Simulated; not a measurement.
LaSb: geometry relaxation (part 1 of 2)

The run: geometry relaxation of LaSb (P-6m2, 2 atoms in the cell). Method and program: DFT PBEsol, scalar-relativistic, plane waves, PAW, no spin polarisation.

The structure was built on a prototype by a generator; it need not be a known phase.

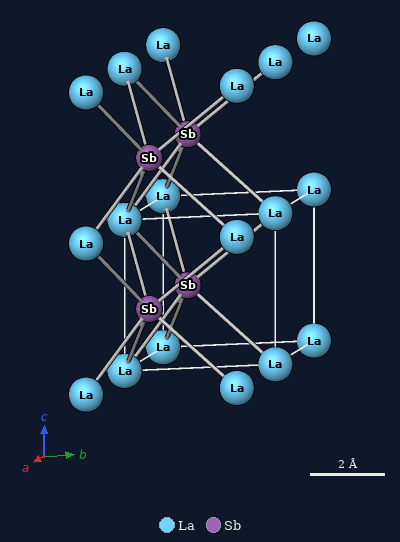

*The input geometry (ball-and-stick view of the cell of the calculation, repeated 2 × 1 × 2, seen slightly off an axis). An atom can appear more than once, as a periodic image.*

Near neighbours in the periodic cell (some may lie outside the picture): La has 6 Sb at 3.23 Å; Sb has 6 La at 3.23 Å.

Key numbers

- outcome: converged
- space group (tolerance 0.01 Å): P-6m2 (187)
- electrons treated: 26
- free energy: −12571.4160 eV
- Fermi energy: 9.669 eV
- gap on the k-point mesh: none (metallic)
- pressure: 0.01 GPa
- final volume: 68.59 Å³
- largest force (length of the vector) at the end: under 0.001 eV/Å
- final cell: a = 4.418 Å, b = 4.418 Å, c = 4.058 Å, α = 90.00°, β = 90.00°, γ = 120.00°
- hardware: 4 threads of Arm Neoverse V2, 24 GiB of memory available, shared host
- wall time: 12 s (CPU time 44 s)
- peak memory: 0.46 GiB

The input
```yaml
crystal:
  lattice:
    - [4.2754421469, 0.0, 0.0]
    - [-2.1377210735, 3.7026415117, 0.0]
    - [0.0, 0.0, 4.1726197124]
  atoms:
    - { symbol: La, position: [0.0, 0.0, 0.0] }
    - { symbol: Sb, position: [0.6666666667, 0.3333333333, 0.5] }
basis:
  ecutwfc: 420
  ecutrho_ratio: 4
kpoints:
  mp_grid: { grid: [10, 10, 8] }
hamiltonian:
  xc: pbesol
scf:
  occupations: { method: gaussian, width: 0.05 }
output:
  forces: true
  stress: true
  eigenvalues: true
relax:
  f_tol: 0.01
  max_steps: 60
  cell: { stress_tol: 0.04 }
```

Launched with:
```bash
dft run input.yaml --threads 4 --pin off --max-ram 9216MiB --backend cpu --events-out ev --progress --plain --runs-dir out
```

Log
```
Engine: dft, aarch64-unknown-linux-gnu
Pseudopotentials: kind: paw
Pseudopotential: La, paw, valence charge 11, recommended cutoff 420 eV (normal), La.paw
Pseudopotential: Sb, paw, valence charge 15, recommended cutoff 420 eV (normal), Sb.paw
Functional definition: PBEsol
  exchange = pbesol_x
  correlation = pbesol_c
Crystal: 2 atoms, lattice volume = 66.054 Å³
Basis set: ecut = 420 eV, 1279 PW (Γ), exchange–correlation on 60×60×60 points (8 copies of the dense FFT grid, shifted against one another)
Bands: 17, of which v1, the nominal top of the filled ones, is band 13 counted from 1 (12 counted from 0)
Symmetry: 12 space group operations
Space group: P-6m2 (ITA 187), of the structure as read, at distance tolerance 4.0e-5 Å
k-points: 70 of 800 (time reversal used)
Non-local potential: La, projectors of the file, l = 0: 3, l = 1: 2, l = 2: 2, l = 3: 3
Non-local potential: Sb, projectors of the file, l = 0: 2, l = 1: 2, l = 2: 2, l = 3: 2
PAW form: soft (Blöchl's): semilocal exchange-correlation on the pseudo side does not see the compensation charge
PAW frozen core: La, regenerated for the run's functional, and the local potential with it (the file was generated under x = pbe(κ = 0.804, μ = 0.2195149727645171), c = pbe(β = 0.06672455060314922))
PAW frozen core: Sb, regenerated for the run's functional, and the local potential with it (the file was generated under x = pbe(κ = 0.804, μ = 0.2195149727645171), c = pbe(β = 0.06672455060314922))
PAW one-centre angular grid: La, 590 points (default); XC on 64 Gauss nodes
PAW one-centre angular grid: Sb, 590 points (default); XC on 64 Gauss nodes
Initial density: superposition of atomic densities (neutral atoms: chi_scale 0, normalization atom), corrected by the library's trained network
Initial wavefunctions: pseudopotential atomic-orbital guess
Functional: x = pbesol(κ = 0.804, μ = 0.12345679012345678), c = pbesol(β = 0.046)
SCF iter   1: F=—  HF=-12571.375421 eV  |F-HF|=—  |Δ(HF+E_count)|=         —  Δρ=4.42e-3  dr2=7.85e-3  ethr=1.77e-3  ⟨swp⟩=5.4  Hψ=5464  notcnv=0
preconditioner: auto → Kerker (q_TF=auto, 2.336 Å⁻¹)  [metal: Δε(μ)=0.021 eV  Ē_g=10.465 eV  σ=0.050 eV  W_gap=0.23  n_scr=20 (ndim 8)  ℏωp=17.1 eV  f_vac=0.000  D(μ)=0.48/eV (n_scr^D=0)]
SCF iter   2: F=—  HF=-12571.374368 eV  |F-HF|=—  |Δ(HF+E_count)|=   1.05e-3  Δρ=2.60e-3  dr2=2.92e-3  ethr=3.02e-5  ⟨swp⟩=2.0  Hψ=2555  notcnv=0
SCF iter   3: F=—  HF=-12571.375127 eV  |F-HF|=—  |Δ(HF+E_count)|=   7.59e-4  Δρ=5.40e-4  dr2=1.64e-4  ethr=1.12e-5  ⟨swp⟩=2.3  Hψ=2249  notcnv=0
SCF iter   4: F=—  HF=-12571.375073 eV  |F-HF|=—  |Δ(HF+E_count)|=   5.43e-5  Δρ=1.83e-4  dr2=3.02e-5  ethr=6.29e-7  ⟨swp⟩=2.0  Hψ=2032  notcnv=0
SCF iter   5: F=—  HF=-12571.375083 eV  |F-HF|=—  |Δ(HF+E_count)|=   9.81e-6  Δρ=5.49e-5  dr2=2.66e-6  ethr=1.16e-7  ⟨swp⟩=2.1  Hψ=1473  notcnv=0
SCF iter   6: F=—  HF=-12571.375083 eV  |F-HF|=—  |Δ(HF+E_count)|=   7.46e-8  Δρ=1.80e-5  dr2=2.19e-7  ethr=1.02e-8  ⟨swp⟩=2.1  Hψ=1829  notcnv=0
SCF iter   7: F=-12571.375083 eV  HF=-12571.375083 eV  |F-HF|=4.67e-9  |Δ(HF+E_count)|=   1.11e-8  Δρ=3.04e-6  dr2=1.38e-8  ethr=3.85e-10  ⟨swp⟩=6.4  Hψ=5600  notcnv=0
SCF 1 converged in 7 iterations: F = -12571.375083 eV  dr2 = 1.38e-8
  greatest PAW one-centre occupation: 0.996 electrons in one spin orbital (limit 2), on the Sb atom at site 1 (counted from 0), in its partial waves of l = 2
relax step   1: F+E_penalty+E_count = -12571.37508286 eV  Δ(F+E_penalty+E_count) = +0.000e0 eV  max|allowed force component| = 6.476e-17 eV/Å  Δτ_max = 0.0000 Å  P = +1.475 GPa  Ω = 66.054 Å³  (7 SCF iters, dr2 threshold 1.00e-7 eV, accepted)
Crystal: 2 atoms, lattice volume = 69.712 Å³
Basis set: ecut = 420 eV, 1351 PW (Γ), exchange–correlation on 60×60×60 points (8 copies of the dense FFT grid, shifted against one another)
Initial density: handed on by an earlier stage of this run
Initial wavefunctions: those handed on with the density
iter 1 solved again at ethr=7.12e-5 eV; its pass at ethr=3.10e-3 eV (dr2=1.85e-2 eV) is discarded
SCF iter   1: F=—  HF=-12571.415422 eV  |F-HF|=—  |Δ(HF+E_count)|=         —  Δρ=4.02e-3  dr2=1.91e-2  ethr=7.12e-5  ⟨swp⟩=2.0  Hψ=12083  notcnv=0
preconditioner: auto → Kerker (q_TF=auto, 2.315 Å⁻¹)  [metal: Δε(μ)=0.029 eV  Ē_g=10.453 eV  σ=0.050 eV  W_gap=0.31  n_scr=20 (ndim 8)  ℏωp=16.6 eV  f_vac=0.015  D(μ)=0.46/eV (n_scr^D=0)]
SCF iter   2: F=—  HF=-12571.412160 eV  |F-HF|=—  |Δ(HF+E_count)|=   3.26e-3  Δρ=2.45e-3  dr2=6.87e-3  ethr=7.12e-5  ⟨swp⟩=3.0  Hψ=1715  notcnv=0
SCF iter   3: F=—  HF=-12571.410965 eV  |F-HF|=—  |Δ(HF+E_count)|=   1.20e-3  Δρ=3.95e-4  dr2=2.22e-4  ethr=2.64e-5  ⟨swp⟩=2.2  Hψ=1692  notcnv=0
SCF iter   4: F=—  HF=-12571.411021 eV  |F-HF|=—  |Δ(HF+E_count)|=   5.55e-5  Δρ=1.79e-4  dr2=6.22e-5  ethr=8.52e-7  ⟨swp⟩=2.1  Hψ=1912  notcnv=0
SCF iter   5: F=—  HF=-12571.411013 eV  |F-HF|=—  |Δ(HF+E_count)|=   7.30e-6  Δρ=6.38e-5  dr2=4.04e-6  ethr=2.39e-7  ⟨swp⟩=2.2  Hψ=1640  notcnv=0
SCF iter   6: F=—  HF=-12571.411013 eV  |F-HF|=—  |Δ(HF+E_count)|=   1.19e-7  Δρ=2.03e-5  dr2=5.09e-7  ethr=1.55e-8  ⟨swp⟩=2.2  Hψ=2031  notcnv=0
SCF iter   7: F=-12571.411013 eV  HF=-12571.411014 eV  |F-HF|=7.63e-9  |Δ(HF+E_count)|=   3.80e-8  Δρ=5.59e-6  dr2=3.85e-8  ethr=7.69e-10  ⟨swp⟩=7.7  Hψ=6980  notcnv=0
SCF 2 converged in 7 iterations: F = -12571.411013 eV  dr2 = 3.85e-8
relax step   2: F+E_penalty+E_count = -12571.41101349 eV  Δ(F+E_penalty+E_count) = -3.593e-2 eV  max|allowed force component| = 1.156e-16 eV/Å  Δτ_max = 0.0000 Å  P = -0.706 GPa  Ω = 69.712 Å³  energy of the carried Pulay correction = -3.674e-4 eV  (7 SCF iters, dr2 threshold 2.00e-7 eV, accepted)
Crystal: 2 atoms, lattice volume = 68.601 Å³
Basis set: ecut = 420 eV, 1339 PW (Γ), exchange–correlation on 60×60×60 points (8 copies of the dense FFT grid, shifted against one another)
iter 1 solved again at ethr=3.52e-6 eV; its pass at ethr=3.10e-3 eV (dr2=9.16e-4 eV) is discarded
SCF iter   1: F=—  HF=-12571.415963 eV  |F-HF|=—  |Δ(HF+E_count)|=         —  Δρ=9.16e-4  dr2=1.02e-3  ethr=3.52e-6  ⟨swp⟩=2.1  Hψ=11001  notcnv=0
preconditioner: auto → Kerker (q_TF=auto, 2.321 Å⁻¹)  [metal: Δε(μ)=0.029 eV  Ē_g=10.433 eV  σ=0.050 eV  W_gap=0.31  n_scr=20 (ndim 8)  ℏωp=16.8 eV  f_vac=0.001  D(μ)=0.51/eV (n_scr^D=0)]
SCF iter   2: F=—  HF=-12571.415772 eV  |F-HF|=—  |Δ(HF+E_count)|=   1.91e-4  Δρ=5.57e-4  dr2=3.55e-4  ethr=3.52e-6  ⟨swp⟩=1.9  Hψ=1328  notcnv=0
SCF iter   3: F=—  HF=-12571.415717 eV  |F-HF|=—  |Δ(HF+E_count)|=   5.53e-5  Δρ=1.09e-4  dr2=1.69e-5  ethr=1.36e-6  ⟨swp⟩=2.0  Hψ=1504  notcnv=0
SCF iter   4: F=—  HF=-12571.415715 eV  |F-HF|=—  |Δ(HF+E_count)|=   2.34e-6  Δρ=4.77e-5  dr2=4.13e-6  ethr=6.51e-8  ⟨swp⟩=2.5  Hψ=1940  notcnv=0
SCF iter   5: F=—  HF=-12571.415715 eV  |F-HF|=—  |Δ(HF+E_count)|=   5.61e-7  Δρ=1.69e-5  dr2=2.63e-7  ethr=1.59e-8  ⟨swp⟩=2.1  Hψ=1627  notcnv=0
SCF iter   6: F=-12571.415715 eV  HF=-12571.415715 eV  |F-HF|=4.52e-9  |Δ(HF+E_count)|=   8.64e-9  Δρ=4.89e-6  dr2=2.96e-8  ethr=7.69e-10  ⟨swp⟩=7.4  Hψ=6602  notcnv=0
SCF 3 converged in 6 iterations: F = -12571.415715 eV  dr2 = 2.96e-8
relax step   3: F+E_penalty+E_count = -12571.41571522 eV  Δ(F+E_penalty+E_count) = -4.702e-3 eV  max|allowed force component| = 4.857e-17 eV/Å  Δτ_max = 0.0000 Å  P = -0.017 GPa  Ω = 68.601 Å³  energy of the carried Pulay correction = -2.583e-4 eV  (6 SCF iters, dr2 threshold 2.00e-7 eV, accepted)
Crystal: 2 atoms, lattice volume = 68.588 Å³
iter 1 solved again at ethr=1.94e-8 eV; its pass at ethr=3.10e-3 eV (dr2=5.04e-6 eV) is discarded
SCF iter   1: F=—  HF=-12571.415741 eV  |F-HF|=—  |Δ(HF+E_count)|=         —  Δρ=6.16e-5  dr2=3.49e-6  ethr=1.94e-8  ⟨swp⟩=3.3  Hψ=10224  notcnv=0
preconditioner: auto → Kerker (q_TF=auto, 2.321 Å⁻¹)  [metal: Δε(μ)=0.027 eV  Ē_g=10.443 eV  σ=0.050 eV  W_gap=0.29  n_scr=20 (ndim 8)  ℏωp=16.8 eV  f_vac=0.003  D(μ)=0.51/eV (n_scr^D=0)]
SCF iter   2: F=—  HF=-12571.415734 eV  |F-HF|=—  |Δ(HF+E_count)|=   6.91e-6  Δρ=3.74e-5  dr2=1.38e-6  ethr=1.34e-8  ⟨swp⟩=1.1  Hψ=1194  notcnv=0
SCF iter   3: F=-12571.415734 eV  HF=-12571.415734 eV  |F-HF|=2.19e-9  |Δ(HF+E_count)|=   3.45e-7  Δρ=4.59e-6  dr2=1.34e-8  ethr=5.83e-11  ⟨swp⟩=5.6  Hψ=6735  notcnv=0
SCF 4 converged in 3 iterations: F = -12571.415734 eV  dr2 = 1.34e-8
relax step   4: F+E_penalty+E_count = -12571.41573411 eV  Δ(F+E_penalty+E_count) = -1.889e-5 eV  max|allowed force component| = 3.932e-17 eV/Å  Δτ_max = 0.0000 Å  P = +0.005 GPa  Ω = 68.588 Å³  energy of the carried Pulay correction = -2.572e-4 eV  (3 SCF iters, dr2 threshold 1.52e-8 eV, accepted)
Initial wavefunctions: pseudopotential atomic-orbital guess (no wavefunctions were taken with the density)
iter 1 solved again at ethr=5.32e-7 eV; its pass at ethr=3.10e-3 eV (dr2=1.38e-4 eV) is discarded
SCF iter   1: F=—  HF=-12571.415997 eV  |F-HF|=—  |Δ(HF+E_count)|=         —  Δρ=3.68e-5  dr2=1.31e-7  ethr=5.32e-7  ⟨swp⟩=3.0  Hψ=8959  notcnv=0
eigensolver tolerance schedule: the retry pair's looser diagonalisation over-reported the residual by 1057.64 of it (diagonalisation noise at 0.22 of the residual, at the tolerance the schedule requests for it); recorded, not acted on — ethr = c·dr2/N_el stays at c = 1.0e-1
SCF iter   2: F=—  HF=-12571.415991 eV  |F-HF|=—  |Δ(HF+E_count)|=   5.78e-6  Δρ=1.93e-5  dr2=3.12e-8  ethr=5.03e-10  ⟨swp⟩=3.2  Hψ=2658  notcnv=0
SCF iter   3: F=—  HF=-12571.415991 eV  |F-HF|=—  |Δ(HF+E_count)|=   1.09e-7  Δρ=2.92e-6  dr2=2.77e-9  ethr=1.20e-10  ⟨swp⟩=2.6  Hψ=2065  notcnv=0
SCF iter   4: F=—  HF=-12571.415991 eV  |F-HF|=—  |Δ(HF+E_count)|=   1.97e-9  Δρ=6.43e-7  dr2=6.28e-10  ethr=1.07e-11  ⟨swp⟩=2.1  Hψ=1619  notcnv=0
SCF iter   5: F=—  HF=-12571.415991 eV  |F-HF|=—  |Δ(HF+E_count)|=  6.37e-11  Δρ=2.48e-7  dr2=1.04e-10  ethr=2.41e-12  ⟨swp⟩=2.0  Hψ=1462  notcnv=0
SCF iter   6: F=-12571.415991 eV  HF=-12571.415991 eV  |F-HF|=3.64e-12  |Δ(HF+E_count)|=  9.09e-12  Δρ=7.29e-8  dr2=6.43e-12  ethr=1.00e-12  ⟨swp⟩=5.3  Hψ=6326  notcnv=0
SCF 5 converged in 6 iterations: F = -12571.415991 eV  dr2 = 6.43e-12
relax step   5: F+E_penalty+E_count = -12571.41599123 eV  Δ(F+E_penalty+E_count) = -2.571e-4 eV  max|allowed force component| = 3.932e-17 eV/Å  Δτ_max = 0.0000 Å  P = +0.005 GPa  Ω = 68.588 Å³  stress off target by 5.62e-3 GPa  SCF on the basis re-selected at this cell (its energy is not comparable with the rows above)  (6 SCF iters)
```
